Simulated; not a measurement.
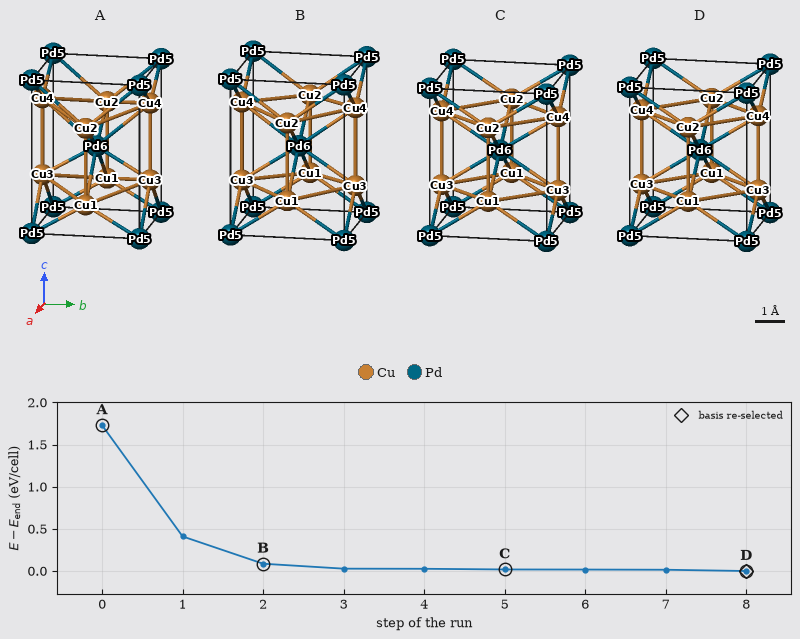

Frames of a relaxation of a crystal of Cu2Pd (built on the tetragonal zirconia_137 type) (coarse preliminary run), marked on the history of the run. A ball-and-stick model of the cell of the calculation, seen from a free direction.

Case: tetragonal zirconia type (P4_2/nmc, No. 137).

Computed with DFT PBE, scalar-relativistic, plane waves, PAW.

Input
```yaml
crystal:
  lattice:
    - [3.894535645, 0.0, 0.0]
    - [0.0, 3.894535645, 0.0]
    - [0.0, 0.0, 5.6066324724]
  atoms:
    - { symbol: Cu, position: [0.0, 0.5, 0.203] }
    - { symbol: Cu, position: [0.0, 0.5, 0.703] }
    - { symbol: Cu, position: [0.5, 0.0, 0.297] }
    - { symbol: Cu, position: [0.5, 0.0, 0.797] }
    - { symbol: Pd, position: [0.0, 0.0, 0.0] }
    - { symbol: Pd, position: [0.5, 0.5, 0.5] }
basis:
  ecutwfc: 420
kpoints:
  mp_grid: { grid: [4, 4, 4] }
hamiltonian:
  xc: pbe
scf:
  occupations: { method: gaussian, width: 0.1 }
  lower_state_search: "off"
output:
  forces: true
  stress: true
  eigenvalues: true
relax:
  adjacent_minimum: "off"
  f_tol: 0.04
  max_steps: 70
  cell: { stress_tol: 0.4 }
```

Run as
```bash
dft run input.yaml --threads 1 --pin off --max-ram 2560MiB --backend cpu --events-out ev --progress --plain --runs-dir out
```

Question: What happens along the run?

Answer: Over 7 accepted moves (8 points after the start) the energy falls by 1.729 eV per cell of the calculation. Largest force component: 2 eV/Å at the start, 0.00097 eV/Å at the end. The pressure goes from 24.39 to 0.25 GPa. At 1 point the geometry stayed and the basis and grid were re-selected for the new cell (energy shift of 15.1 meV per cell of the calculation at most each time). The largest moves relative to the cell, 0.26 Å, are those of Cu1, Cu2, Cu3 and Cu4. Cu1 goes along +c. Pd stays in place. Cell: a = b 3.895 → 4.219 Å (+8.3 %), c 5.607 → 5.422 Å (−3.3 %). Volume +13.5 %. Near-neighbour distances that change, for instance: Cu1–Pd5 2.255 → 2.507 Å, Cu1–Cu3 2.804 → 2.983 Å, Cu1–Cu2 2.803 → 2.711 Å, Cu1–Pd6 2.562 → 2.507 Å. The space group (tolerance 0.01 Å) goes from P4_2/nmc (No. 137) to I4/mmm (No. 139). Energy changes below include the shifts from bases selected anew. From step 0 to 2: Cu atoms move most (0.19 Å), volume +12.5 %, energy −1.643 eV per cell of the calculation. From step 2 to 5: Cu atoms move most (0.08 Å), volume −0.1 %, energy −68.2 meV per cell of the calculation. From step 5 to 8: volume +1.0 %, energy −18.4 meV per cell of the calculation.

Limits of the set-up: the k-point mesh may be coarse for a cell with partly filled bands.

Run time: the PBE cell relaxation behind this (6 atoms in its input) took 84 s (wall time) on one thread of Arm Neoverse V1, with a peak memory of 0.41 GiB. The host was shared, and the program was a development build.
